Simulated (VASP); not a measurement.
# Driving VASP from ASE on ZrPbO3, part 2 of 4

Do ASE scripts that read ZrPbO3 from different structure formats give one answer, and do several routes find one equilibrium volume? All runs use PBEsol. Left out of this account: 1 further run (self-consistent run: a reference on another mesh). The start is a computed cell from the Materials Project.

VASP 6.6.1, plane waves and PAW; the level of theory is named at each step.

So far. Step 2 (Total energy, forces and stress (PBEsol, through ASE)): The pressure is -6.96 GPa and the largest force 0.196 eV/Å, so the cell is not at a minimum at these settings.

### 3. Total energy, forces and stress (PBEsol, through ASE), try 2

Level of this step: PBEsol; plane waves and PAW (Zr_sv, Pb_d, O) (VASP).

System of this step: ZrPbO3. Symmetry: Amm2, No. 38, orthorhombic system. Conventional cell: a = 4.176 Å, b = 5.961 Å, c = 6.134 Å, α = 90.00°, β = 90.00°, γ = 90.00°. Nearest to Zr lie 6 O at 2.04 to 2.27 Å. Pb has 5 O at 2.36 to 2.67 Å nearest. O has 2 Zr at 2.04 to 2.27 Å and 2 Pb at 2.67 Å nearest. O has 2 Zr at 2.11 Å and 1 Pb at 2.36 Å nearest. Farther neighbours and most contacts between anions are not listed.

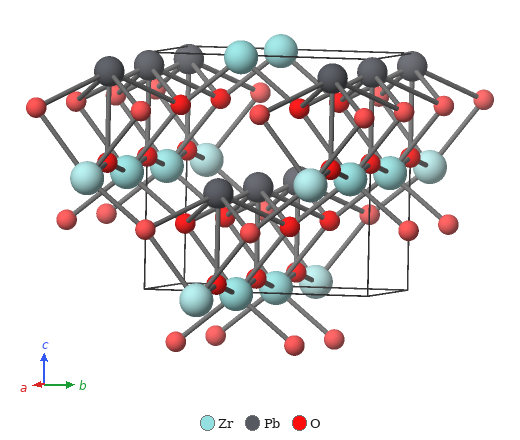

The cell of this step (zirconium light teal, lead dark grey, oxygen red). 2×1×1 cells are drawn. Some periodic images of atoms are drawn too.

The single point through ASE, with the structure read from a CIF with its space group. The file expands to the conventional cell of 10 atoms, on a 6×4×4 mesh.

File run.py:

```python
import numpy as np
from ase.calculators.vasp import Vasp
from ase.io import read
from ase.dft.bandgap import bandgap

atoms = read('ZrPbO3.cif')

calc = Vasp(
    xc='pbesol',
    pp='PBE',
    prec='Accurate',
    encut=520,
    ediff=1e-06,
    nelm=100,
    ismear=-1,
    sigma=0.05,
    lreal=False,
    algo='Normal',
    nbands=54,
    lasph=True,
    lorbit=11,
    lwave=False,
    lcharg=False,
    kpar=4,
    isif=2,
    pp_version='64',
    setups={'Zr': '_sv', 'Pb': '_d', 'O': ''},
    kpts=(6, 4, 4),
    gamma=True,
    txt='vasp.out',
)
atoms.calc = calc

print("energy (eV):", round(atoms.get_potential_energy(), 6))
print("Fermi level (eV):", round(calc.get_fermi_level(), 4))
print("forces (eV/A):")
print(np.round(atoms.get_forces(), 4))
print("stress (GPa, Voigt, tension positive):", np.round(atoms.get_stress() * 160.21766, 3))
gap, p1, p2 = bandgap(calc, direct=False)
print("gap on the mesh (eV):", round(gap, 4))
```

File ZrPbO3.cif:

```cif
data_ZrPbO3
_cell_length_a 4.17635600
_cell_length_b 5.96139400
_cell_length_c 6.13396600
_cell_angle_alpha 90.00000000
_cell_angle_beta 90.00000000
_cell_angle_gamma 90.00000000
_space_group_name_H-M_alt 'Amm2'
_space_group_name_Hall 'A 2 -2'
_space_group_IT_number 38
loop_
_space_group_symop_operation_xyz
'x,y,z'
'-x,-y,z'
'-x,y,z'
'x,-y,z'
'x,y+1/2,z+1/2'
'-x,-y+1/2,z+1/2'
'-x,y+1/2,z+1/2'
'x,-y+1/2,z+1/2'
loop_
_atom_site_label
_atom_site_type_symbol
_atom_site_symmetry_multiplicity
_atom_site_Wyckoff_symbol
_atom_site_fract_x
_atom_site_fract_y
_atom_site_fract_z
_atom_site_occupancy
Zr1 Zr 2 b 0.5000000000 0.5000000000 0.0068830000 1
Pb1 Pb 2 a 0.0000000000 0.5000000000 0.4450220000 1
O1 O 4 e 0.5000000000 0.2344400000 0.7975940000 1
O2 O 2 a 0.0000000000 0.5000000000 0.0599060000 1
```

The projector-augmented-wave data sets are Zr_sv, Pb_d and O (PBE family, release 64).

Started as:

```sh
> export ASE_VASP_COMMAND="mpirun -np 4 vasp_std"
> python run.py
```

Log:

```text
energy (eV): -82.476378
Fermi level (eV): 5.7634
forces (eV/A):
[[-0.     -0.      0.0304]
 [-0.      0.      0.0304]
 [-0.      0.     -0.1968]
 [-0.      0.     -0.1968]
 [ 0.      0.1288  0.1006]
 [-0.     -0.1288  0.1006]
 [ 0.      0.1288  0.1006]
 [-0.     -0.1288  0.1006]
 [-0.     -0.     -0.0348]
 [-0.      0.     -0.0348]]
stress (GPa, Voigt, tension positive): [ 6.952  6.986  6.908 -0.    -0.    -0.   ]
gap on the mesh (eV): 2.5988
```

The job ended after 56 s (4 MPI ranks of Intel Xeon 6975P-C (Granite Rapids), shared host; peak memory 1.6 GiB; 3.6 min of CPU time).

The INCAR that ASE wrote:

```
ENCUT = 520.000000
SIGMA = 0.050000
EDIFF = 1.00e-06
ALGO = Normal
GGA = PS
PREC = Accurate
ISIF = 2
ISMEAR = -1
KPAR = 4
LORBIT = 11
NBANDS = 54
NELM = 100
LASPH = .TRUE.
LCHARG = .FALSE.
LWAVE = .FALSE.
LREAL = .FALSE.
```

ASE turned this into the KPOINTS:

```
KPOINTS created by Atomic Simulation Environment
0
Gamma
6 4 4
0 0 0
```

vasp.out:

```text
[banner, memory and clock lines left out]
running    4 mpi-ranks, on    1 nodes
 distrk:  each k-point on    1 cores,    4 groups
 distr:  one band on    1 cores,    1 groups

 POSCAR found type information on POSCAR ZrPbO
 POSCAR found :  3 types and      10 ions
 [... a notice as in an earlier step ...]

 LDA part: xc-table for (Slater+PW92), standard interpolation
 POSCAR, INCAR and KPOINTS ok, starting setup
 FFT: planning ... GRIDC
 FFT: planning ... GRID_SOFT
 FFT: planning ... GRID
 WAVECAR not read
 entering main loop
       N       E                     dE             d eps       ncg     rms          rms(c)
DAV:   1     0.120878602393E+04    0.12088E+04   -0.42686E+04  3888   0.182E+03
DAV:   2     0.106030535290E+03   -0.11028E+04   -0.10533E+04  4228   0.530E+02
DAV:   3    -0.837198284930E+02   -0.18975E+03   -0.18324E+03  5470   0.225E+02
DAV:   4    -0.968528211689E+02   -0.13133E+02   -0.13090E+02  6080   0.581E+01
DAV:   5    -0.976359634092E+02   -0.78314E+00   -0.78271E+00  6510   0.101E+01    0.379E+01
DAV:   6    -0.828602370514E+02    0.14776E+02   -0.82992E+01  5452   0.452E+01    0.162E+01
DAV:   7    -0.825638671669E+02    0.29637E+00   -0.80378E+00  5290   0.132E+01    0.103E+01
DAV:   8    -0.825007737024E+02    0.63093E-01   -0.13751E+00  6230   0.640E+00    0.202E+00
DAV:   9    -0.824750015909E+02    0.25772E-01   -0.20867E-01  5904   0.251E+00    0.850E-01
DAV:  10    -0.824771491069E+02   -0.21475E-02   -0.34732E-02  5146   0.107E+00    0.598E-01
DAV:  11    -0.824763207041E+02    0.82840E-03   -0.62106E-03  5262   0.548E-01    0.526E-02
DAV:  12    -0.824763783218E+02   -0.57618E-04   -0.70056E-04  5872   0.182E-01    0.442E-02
DAV:  13    -0.824763751582E+02    0.31636E-05   -0.14850E-04  5278   0.770E-02    0.249E-02
DAV:  14    -0.824763785112E+02   -0.33530E-05   -0.28174E-05  5076   0.378E-02    0.172E-02
DAV:  15    -0.824763776151E+02    0.89606E-06   -0.56839E-06  4306   0.228E-02
   1 F= -.82476378E+02 E0= -.82476378E+02  d E =-.610028E-10
```

Parts of OUTCAR (step 3):

```text
  LATTYP: Found a simple orthorhombic cell.
 ALAT       =     4.1763560000
 B/A-ratio  =     1.4274151916
 C/A-ratio  =     1.4687363817

The static configuration has the point symmetry C_2v.

 Found     36 irreducible k-points:

   k-points           NKPTS =     36   k-points in BZ     NKDIM =     36   number of bands    NBANDS=     54

   dimension x,y,z NGX =    32 NGY =   48 NGZ =   48
   dimension x,y,z NGXF=    64 NGYF=   96 NGZF=   96

   ENCUT  =  520.0 eV  38.22 Ry    6.18 a.u.   7.77 11.08 11.41*2*pi/ulx,y,z

   NELECT =      88.0000    total number of electrons

 E-fermi :   5.7634

 k-point     1 :       0.0000    0.0000    0.0000
  band No.  band energies     occupation
    ...
     40       3.6081      2.00000
     41       3.6128      2.00000
     42       3.7982      2.00000
     43       4.0585      2.00000
     44       4.5237      2.00000
     45       8.1604      0.00000
     46       8.6774      0.00000
     47       8.8495      0.00000
     48       9.0982      0.00000
     49       9.3227      0.00000
    ...

 k-point     2 :       0.1667    0.0000    0.0000
  band No.  band energies     occupation
    ...
     40       3.4711      2.00000
     41       3.6245      2.00000
     42       3.8086      2.00000
     43       4.0214      2.00000
     44       4.5476      2.00000
     45       8.5678      0.00000
     46       8.6051      0.00000
     47       8.9015      0.00000
     48       9.1867      0.00000
     49       9.4274      0.00000
    ...

  Total       -6.6265657     -6.6592161     -6.5841702      0.0000000      0.0000000      0.0000000
  in kB      -69.5204206    -69.8629610    -69.0756418      0.0000000      0.0000000      0.0000000
  external PRESSURE =     -69.4863411 kB  Pullay stress =       0.0000000 kB

  energy-cutoff  :      520.00
  volume of cell :      152.72
      direct lattice vectors                 reciprocal lattice vectors
     4.176356000  0.000000000  0.000000000     0.239443189  0.000000000  0.000000000
     0.000000000  5.961394000  0.000000000     0.000000000  0.167746000  0.000000000
     0.000000000  0.000000000  6.133966000     0.000000000  0.000000000  0.163026662

 POSITION                                       TOTAL-FORCE (eV/Angst)
 -----------------------------------------------------------------------------------
      2.08818      2.98070      0.04222        -0.000000     -0.000000      0.030415
      2.08818      0.00000      3.10920        -0.000000      0.000000      0.030415
      0.00000      2.98070      2.72975        -0.000000      0.000000     -0.196794
      0.00000      0.00000      5.79673        -0.000000      0.000000     -0.196794
      2.08818      1.39759      4.89241         0.000000      0.128820      0.100602
      2.08818      4.56380      4.89241        -0.000000     -0.128820      0.100602
      2.08818      4.37829      1.82543         0.000000      0.128820      0.100602
      2.08818      1.58311      1.82543        -0.000000     -0.128820      0.100602
      0.00000      2.98070      0.36746        -0.000000     -0.000000     -0.034825
      0.00000      0.00000      3.43444        -0.000000      0.000000     -0.034825
 -----------------------------------------------------------------------------------
    total drift:                                0.000000      0.000000     -0.000653

  FREE ENERGIE OF THE ION-ELECTRON SYSTEM (eV)
  ---------------------------------------------------
  free  energy   TOTEN  =       -82.4763776151 eV

  energy  without entropy=      -82.4763776151  energy(sigma->0) =      -82.47637762

 total charge
# of ion       s       p       d       tot
------------------------------------------
    1        2.190   6.060   1.400   9.650
    2        2.190   6.060   1.400   9.650
    3        1.479   0.412   9.858  11.749
    4        1.479   0.412   9.858  11.749
    5        1.563   3.414   0.000   4.977
    6        1.563   3.414   0.000   4.977
    7        1.563   3.414   0.000   4.977
    8        1.563   3.414   0.000   4.977
    9        1.563   3.440   0.000   5.004
   10        1.563   3.440   0.000   5.004
--------------------------------------------------
tot         16.718  33.480  22.515  72.713

[... 1 part as in an earlier step ...]

[... 7 further parts left out ...]
```

At this level the cell is under a tension of 6.9 GPa, so at these settings it is away from equilibrium.

This step gave:

| Item | Value |
| --- | --- |
| SCF cycles | 15 |
| electrons | 88 |
| bands | 54 |
| irreducible k-points | 36 |
| free energy (TOTEN) | -82.4764 eV |
| Fermi energy | 5.763 eV |
| pressure | -6.949 GPa |
| conduction bottom at k | 0, 0.5, 0.5 |
| least direct gap at k | 0, 0.5, 0.5 |

Force by atom:

```
atom  x (eV/Å)  y (eV/Å)  z (eV/Å)   size
 Zr1     0.000     0.000     0.030  0.030
 Zr2     0.000     0.000     0.030  0.030
 Pb3     0.000     0.000    -0.197  0.197
 Pb4     0.000     0.000    -0.197  0.197
  O5     0.000     0.129     0.101  0.163
  O6     0.000    -0.129     0.101  0.163
  O7     0.000     0.129     0.101  0.163
  O8     0.000    -0.129     0.101  0.163
  O9     0.000     0.000    -0.035  0.035
 O10     0.000     0.000    -0.035  0.035
```

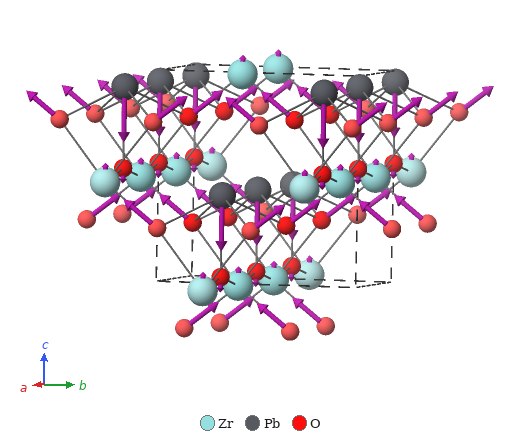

Force as arrows, the longest 0.197 eV/Å. 2×1×1 cells are drawn. Some periodic images of atoms are drawn too.

The energy equals that of the first script within 0.01 meV an atom, on another mesh.

(Continued in part 3 of 4.)

[Lines on the potential files, build, host, timing and source positions are cut from VASP's logs without a mark.]

[Logs are printed without paths, hosts, clocks, repeated set-up lines and the standing remarks that a program may print on its own settings, such as how far it seeks lower states.]

[Hosts, paths, dates, database ids (printed as entryN), source tags and the programs' standing remarks are cut or masked in the printed files.]

[A measured line is paired with the nearest computed mode of its activity, which favours agreement.]

[In band tables of VASP the shares of atoms and orbitals are scaled to a sum of 1 inside the atoms' spheres.]
